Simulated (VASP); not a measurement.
# HgTe: geometry relaxation (part 1 of 2)

System: HgTe (F-43m, 2 atoms in the cell).
Method: DFT, plane waves, PAW, settings varied from a PBE run (VASP 6.6.1).

The structure was built on a prototype by a generator.

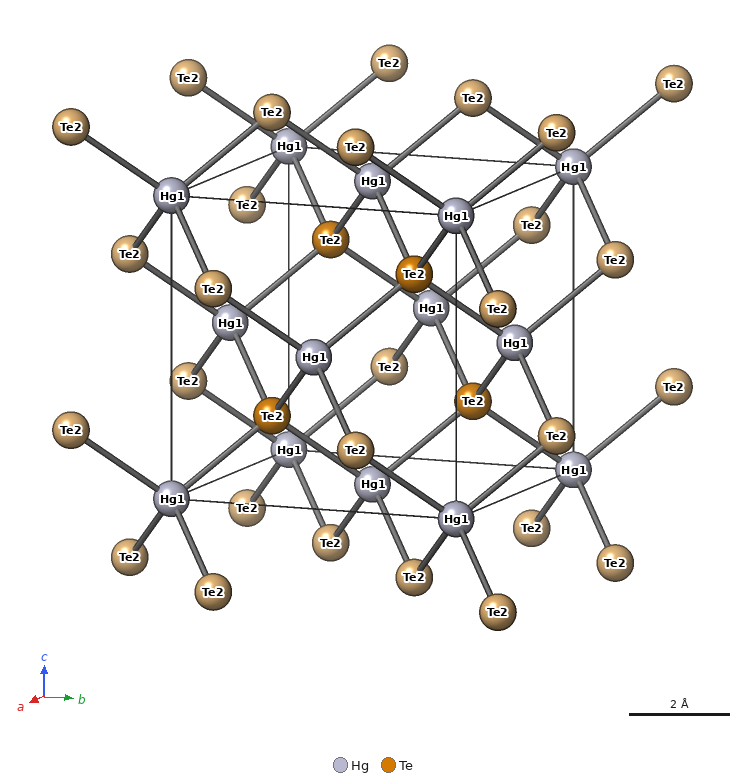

*The structure as given in the input (ball-and-stick view of the cell 4 times as large as that of the calculation, set on its symmetry axes, seen slightly off an axis; neighbours outside the cell are drawn fainter; atoms are numbered from 1 in the order of the input).*

### INCAR
```
ENCUT = 600.000000
SIGMA = 0.020000
EDIFFG = -5.00e-03
GGA = PE
PREC = Accurate
IBRION = 2
ISIF = 3
ISMEAR = -1
NBANDS = 16
NSW = 40
LASPH = .TRUE.
LCHARG = .FALSE.
LWAVE = .FALSE.
LREAL = .FALSE.
ISPIN = 2
MAGMOM = 0.5 0.5
EDIFF = 1e-06
NELM = 66
```

### KPOINTS
```
KPOINTS created by Atomic Simulation Environment
0
Gamma
6 6 6
0 0 0
```

### POSCAR
```
Hg Te
 1.0000000000000000
     0.0000000000000000    3.1072991488000001    3.1072991488000001
     3.1072991488000001    0.0000000000000000    3.1072991488000001
     3.1072991488000001    3.1072991488000001    0.0000000000000000
 Hg  Te
   1   1
Cartesian
  0.0000000000000000  0.0000000000000000  0.0000000000000000
  1.5536495744000001  1.5536495744000001  1.5536495744000001
```

Hardware: 1 CPU thread, shared host.

Launch command:
```bash
mpirun -np 1 vasp_std
```

### OSZICAR
```
N       E                     dE             d eps       ncg     rms          rms(c)
DAV:   1     0.117091726720E+03    0.11709E+03   -0.84298E+03  1024   0.107E+03
DAV:   2     0.479979120664E+00   -0.11661E+03   -0.10865E+03  1184   0.250E+02
DAV:   3    -0.335343191839E+01   -0.38334E+01   -0.38232E+01  1272   0.458E+01
DAV:   4    -0.338707604214E+01   -0.33644E-01   -0.33642E-01  1464   0.400E+00
DAV:   5    -0.338717982489E+01   -0.10378E-03   -0.10378E-03  1336   0.193E-01    0.103E+01
DAV:   6    -0.323096142037E+01    0.15622E+00   -0.43985E-01  1192   0.939E+00    0.740E+00
DAV:   7    -0.322225504671E+01    0.87064E-02   -0.12497E-01  1136   0.249E+00    0.329E+00
DAV:   8    -0.322292726406E+01   -0.67222E-03   -0.16862E-02  1120   0.119E+00    0.159E+00
DAV:   9    -0.322067408690E+01    0.22532E-02   -0.71395E-04  1248   0.243E-01    0.381E-01
DAV:  10    -0.322079690075E+01   -0.12281E-03   -0.45876E-04  1128   0.158E-01    0.181E-01
DAV:  11    -0.322086505204E+01   -0.68151E-04   -0.85337E-05  1240   0.628E-02    0.744E-02
DAV:  12    -0.322087506227E+01   -0.10010E-04   -0.66360E-06  1312   0.202E-02    0.205E-02
DAV:  13    -0.322087919935E+01   -0.41371E-05   -0.44918E-06  1176   0.160E-02    0.775E-03
DAV:  14    -0.322088066822E+01   -0.14689E-05   -0.12661E-06  1072   0.722E-03    0.444E-03
DAV:  15    -0.322088085883E+01   -0.19061E-06   -0.12589E-07   824   0.286E-03
   1 F= -.32208809E+01 E0= -.32207040E+01  d E =-.322088E+01  mag=    -0.0000
       N       E                     dE             d eps       ncg     rms          rms(c)
DAV:   1    -0.163904633485E+02   -0.13170E+02   -0.28340E+02  1088   0.185E+02    0.677E+01
DAV:   2    -0.580539518738E+01    0.10585E+02   -0.27062E+01  1040   0.581E+01    0.229E+01
DAV:   3    -0.427250323025E+01    0.15329E+01   -0.18094E+00  1200   0.127E+01    0.210E+01
DAV:   4    -0.357376824108E+01    0.69873E+00   -0.12408E+00  1160   0.846E+00    0.650E+00
DAV:   5    -0.356565460730E+01    0.81136E-02   -0.41695E-02  1152   0.158E+00    0.354E+00
DAV:   6    -0.356328115323E+01    0.23735E-02   -0.66374E-03  1096   0.758E-01    0.130E+00
DAV:   7    -0.356367426710E+01   -0.39311E-03   -0.35103E-03  1240   0.631E-01    0.210E-01
DAV:   8    -0.356368632408E+01   -0.12057E-04   -0.24966E-04  1208   0.128E-01    0.949E-02
DAV:   9    -0.356383920785E+01   -0.15288E-03   -0.19397E-04  1104   0.880E-02    0.545E-02
DAV:  10    -0.356384119275E+01   -0.19849E-05   -0.22105E-06  1288   0.101E-02    0.312E-02
DAV:  11    -0.356384232861E+01   -0.11359E-05   -0.37802E-07   912   0.466E-03    0.110E-02
DAV:  12    -0.356384447659E+01   -0.21480E-05   -0.21475E-06  1104   0.879E-03    0.117E-02
DAV:  13    -0.356384436970E+01    0.10689E-06   -0.29234E-08   864   0.122E-03
   2 F= -.35638444E+01 E0= -.35636669E+01  d E =-.342964E+00  mag=     0.0000
       N       E                     dE             d eps       ncg     rms          rms(c)
DAV:   1    -0.557134879261E+01   -0.20075E+01   -0.34463E+01  1216   0.571E+01    0.844E+00
DAV:   2    -0.378829874049E+01    0.17831E+01   -0.45165E+00  1120   0.281E+01    0.234E+00
DAV:   3    -0.365705730994E+01    0.13124E+00   -0.43162E-01  1120   0.462E+00    0.192E+00
DAV:   4    -0.364011791307E+01    0.16939E-01   -0.31156E-02  1200   0.108E+00    0.722E-01
DAV:   5    -0.363890014765E+01    0.12178E-02   -0.39693E-03  1264   0.515E-01    0.432E-01
DAV:   6    -0.363912637544E+01   -0.22623E-03   -0.10177E-03  1136   0.286E-01    0.112E-01
DAV:   7    -0.363916242815E+01   -0.36053E-04   -0.56650E-05  1296   0.556E-02    0.483E-02
DAV:   8    -0.363917716138E+01   -0.14733E-04   -0.14943E-05  1104   0.254E-02    0.632E-03
DAV:   9    -0.363918076231E+01   -0.36009E-05   -0.35105E-06  1168   0.129E-02    0.659E-03
DAV:  10    -0.363918111134E+01   -0.34902E-06   -0.15970E-07   856   0.277E-03
   3 F= -.36391811E+01 E0= -.36390042E+01  d E =-.418300E+00  mag=     0.0000
       N       E                     dE             d eps       ncg     rms          rms(c)
DAV:   1    -0.364169803456E+01   -0.25173E-02   -0.46777E-02  1200   0.223E+00    0.385E-01
DAV:   2    -0.363950071492E+01    0.21973E-02   -0.49273E-03  1096   0.898E-01    0.123E-01
DAV:   3    -0.363926632918E+01    0.23439E-03   -0.52630E-04  1184   0.196E-01    0.119E-01
DAV:   4    -0.363922446400E+01    0.41865E-04   -0.67450E-05  1184   0.528E-02    0.206E-02
DAV:   5    -0.363922118980E+01    0.32742E-05   -0.86585E-06  1184   0.310E-02    0.167E-02
DAV:   6    -0.363922088567E+01    0.30413E-06   -0.16603E-06   896   0.115E-02
   4 F= -.36392209E+01 E0= -.36390440E+01  d E =-.418340E+00  mag=     0.0000
```

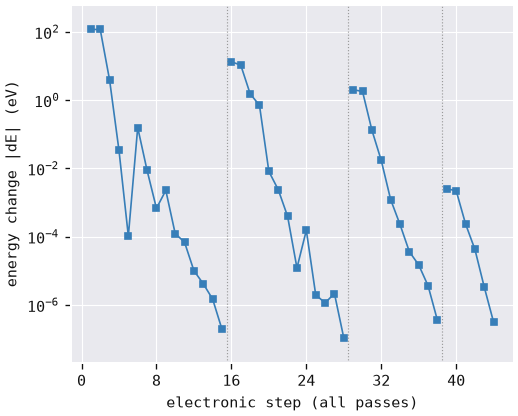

*Convergence of the self-consistent field: energy change |dE| against the electronic step. Each stretch between dotted lines is the SCF of one geometry step of a relaxation.*

The 4 ionic steps take 6 to 15 electronic steps each. The density is held fixed in the first few steps, and dE rises again when its update begins.

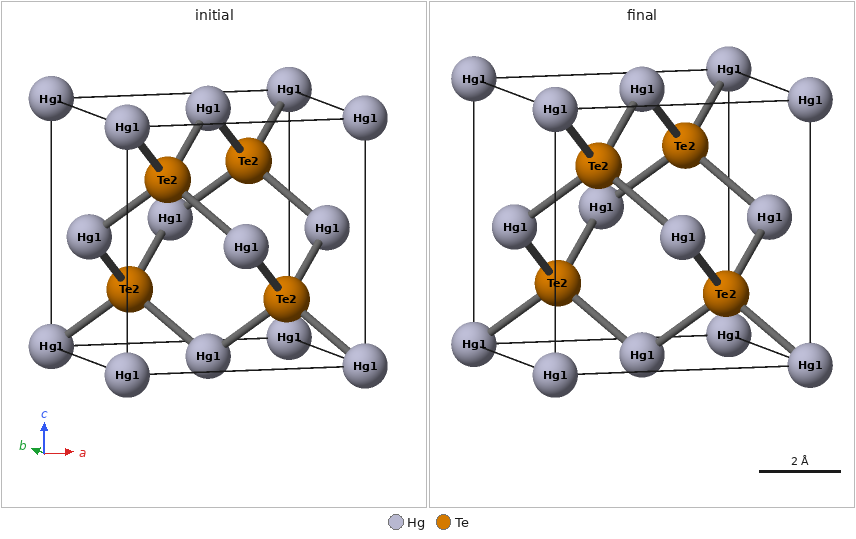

*Before (left) and after (right) the relaxation, at one scale (ball-and-stick view of the cell 4 times as large as that of the calculation, set on its symmetry axes, seen slightly off an axis).*

No atom moves by more than 0.005 Å relative to the cell. Cell: a = b = c 6.215 → 6.660 Å (+7.2 %). Volume +23.1 %. Among the contacts that change: Hg1–Te2 2.691 → 2.884 Å. The space group stays F-43m (No. 216). (Atoms are counted from 1 in the order of the input.)

### Parts of OUTCAR
```
k-points           NKPTS =     16   k-points in BZ     NKDIM =     16   number of bands    NBANDS=     16

   NELECT =      18.0000    total number of electrons

   dimension x,y,z NGX =    36 NGY =   36 NGZ =   36
   dimension x,y,z NGXF=    72 NGYF=   72 NGZF=   72

  energy-cutoff  :      600.00
  volume of cell :       73.85
      direct lattice vectors                 reciprocal lattice vectors
    -0.000000000  3.329997702  3.329997702    -0.150150254  0.150150254  0.150150254
     3.329997702 -0.000000000  3.329997702     0.150150254 -0.150150254  0.150150254
     3.329997702  3.329997702 -0.000000000     0.150150254  0.150150254 -0.150150254

 k-points in reciprocal lattice and weights: KPOINTS created by Atomic Simulation Env
   0.00000000  0.00000000  0.00000000       0.005
   0.16666667  0.00000000  0.00000000       0.037
   0.33333333  0.00000000  0.00000000       0.037
   0.50000000  0.00000000  0.00000000       0.019
   0.16666667  0.16666667  0.00000000       0.028
   0.33333333  0.16666667  0.00000000       0.111
   0.50000000  0.16666667  0.00000000       0.111
  -0.33333333  0.16666667  0.00000000       0.111
  -0.16666667  0.16666667  0.00000000       0.056
   0.33333333  0.33333333  0.00000000       0.028
   0.50000000  0.33333333  0.00000000       0.111
  -0.33333333  0.33333333  0.00000000       0.056
   0.50000000  0.50000000  0.00000000       0.014
   0.50000000  0.33333333  0.16666667       0.111
  -0.33333333  0.33333333  0.16666667       0.111
  -0.33333333  0.50000000  0.16666667       0.056

 E-fermi :   2.2135

 k-point     1 :       0.0000    0.0000    0.0000
  band No.  band energies     occupation
      1      -9.1873      1.00000
      2      -4.6768      1.00000
      3      -4.6768      1.00000
      4      -4.6768      1.00000
      5      -4.2499      1.00000
      6      -4.2499      1.00000
      7       1.2642      1.00000
      8       2.1996      0.66669
      9       2.1996      0.66669
     10       2.1996      0.66668
     11       6.5756      0.00000
     12       6.5756      0.00000
     13       6.5756      0.00000
     14       8.7070      0.00000
     15      11.6201      0.00000
     16      11.6201      0.00000

 k-point     2 :       0.1667    0.0000    0.0000
  band No.  band energies     occupation
      1      -9.0779      1.00000
      2      -4.6476      1.00000
      3      -4.6476      1.00000
      4      -4.6192      1.00000
      5      -4.2517      1.00000
      6      -4.2517      1.00000
      7      -0.0892      1.00000
      8       1.9627      1.00000
      9       1.9627      1.00000
     10       2.9071      0.00000
     11       6.5472      0.00000
     12       6.9024      0.00000
     13       6.9024      0.00000
     14       9.9465      0.00000
     15      10.7618      0.00000
     16      10.7618      0.00000

 k-point     3 :       0.3333    0.0000    0.0000
  band No.  band energies     occupation
      1      -8.8449      1.00000
      2      -4.5965      1.00000
      3      -4.5965      1.00000
      4      -4.3600      1.00000
      5      -4.2443      1.00000
      6      -4.2443      1.00000
      7      -1.7889      1.00000
      8       1.5583      1.00000
      9       1.5583      1.00000
     10       2.9794      0.00000
     11       7.2699      0.00000
     12       7.2699      0.00000
     13       7.8730      0.00000
     14       9.8882      0.00000
     15      11.0297      0.00000
     16      11.0297      0.00000

 k-point     4 :       0.5000    0.0000    0.0000
  band No.  band energies     occupation
      1      -8.7208      1.00000
      2      -4.5764      1.00000
      3      -4.5764      1.00000
      4      -4.2332      1.00000
      5      -4.2332      1.00000
      6      -4.0004      1.00000
      7      -2.7303      1.00000
      8       1.3787      1.00000
      9       1.3787      1.00000
     10       2.8976      0.00000
     11       7.3084      0.00000
     12       7.3084      0.00000
     13       8.9940      0.00000
     14       9.9539      0.00000
     15      12.1251      0.00000
     16      12.1251      0.00000
```

Run time: the VASP run behind this (2 atoms in its input) needed 2.7 min of wall time on one MPI rank of Intel Xeon Platinum 8488C. The machine was shared, so the time is rough.
